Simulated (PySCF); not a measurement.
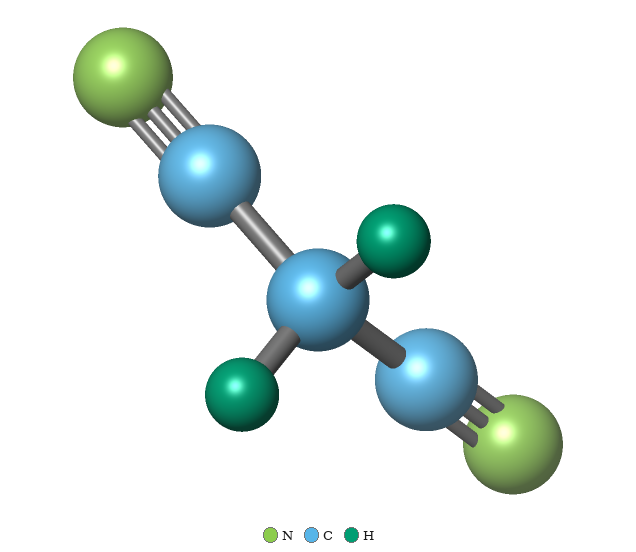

Rendered structure (ball-and-stick style). Multiple sticks mark multiple bonds (one Kekulé form).

Computed geometry: PBE0-D3(BJ)/def2-SVP optimisation. No frequency run is at hand to confirm it as a minimum.

Question: Which formula does it have?

Answer: C₃H₂N₂, 7 atoms: 3 carbon, 2 hydrogen and 2 nitrogen.

Question: How many atoms are distinct by symmetry?

Answer: 4: 2 N, 2 C, 1 C, 2 H.

Question: Give a SMILES string for it.

Answer: N#CCC#N

Question: Describe its rings.

Answer: It has no ring.

More results for the same structure follow; atom numbers are the same in all pictures, views and colours differ.

### Dipole moment

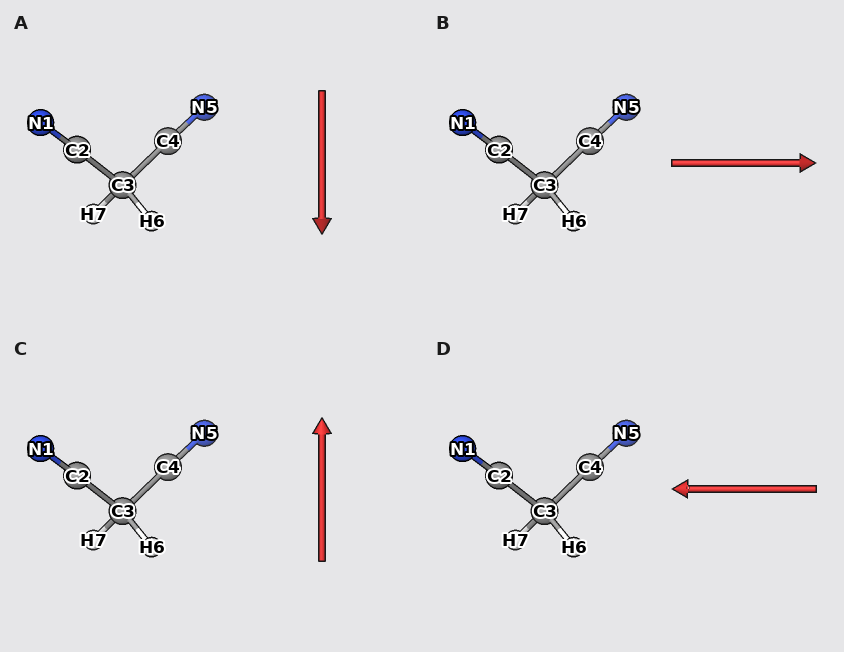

The same molecule four times, each with an arrow. No frequency run is at hand to confirm it as a minimum. Properties computed with PBE0/pcJ-1, gas phase (PySCF 2.14.0).

Question: Which arrow points along the dipole moment, from the negative to the positive end?

Answer: A. The dipole moment is 3.87 D; it points from the side of N1, N5 to the side of H6, H7 (the outermost atoms at the two ends).

### Spin–spin coupling

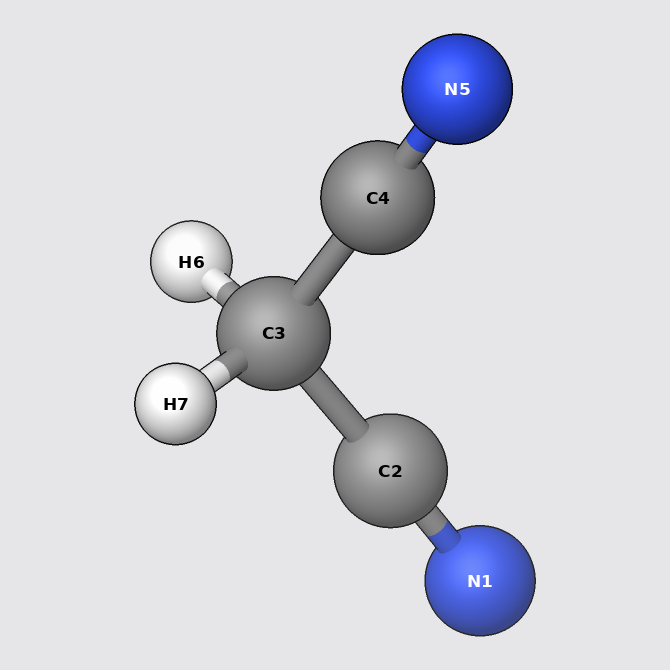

No frequency run is at hand to confirm it as a minimum. Level of theory: B3LYP/6-31G-J indirect spin-spin coupling, non-relativistic, gas phase (PySCF 2.14.0). Isotopes: 13C, 1H, 15N.

Give the spin–spin coupling constants of these pairs, with the number of bonds between them: C2/C3, C3/N5, H6/H7, N1/H6.

| pair | bonds apart | J (Hz) |
| --- | --- | --- |
| C2, C3 | 1 | 73.1 |
| C3, N5 | 2 | 5.1 |
| H6, H7 | 2 | −25.3 |
| N1, H6 | 3 | −1.6 |

### Quadrupole coupling

No frequency run is at hand to confirm it as a minimum. Electric field gradients from the ground-state density, LDA/pcJ-1 (PySCF 2.14.0), non-relativistic apart from any core potentials.

Give the largest field-gradient component, the quadrupole coupling constant and the asymmetry for 14N at N1 (Q = 20.44 mb), 2H at H6 (Q = 2.86 mb).

| atom | V_zz (a.u.) | e²qQ/h (MHz) | η |
| --- | --- | --- | --- |
| N1 | −0.928 | −4.46 | 0.07 |
| H6 | 0.272 | 0.183 | 0.05 |

Wall-clock times with 7 atoms in the input: B3LYP/6-31G-J indirect spin-spin coupling, 4.6 s; PBE0-D3(BJ)/def2-SVP geometry optimisation, 5 s; LDA/pcJ-1 indirect spin-spin coupling, 7.1 s; PBE0/pcJ-1 indirect spin-spin coupling, 11 s. They ran on one thread (processor not recorded). Each time covers all that its run computed.
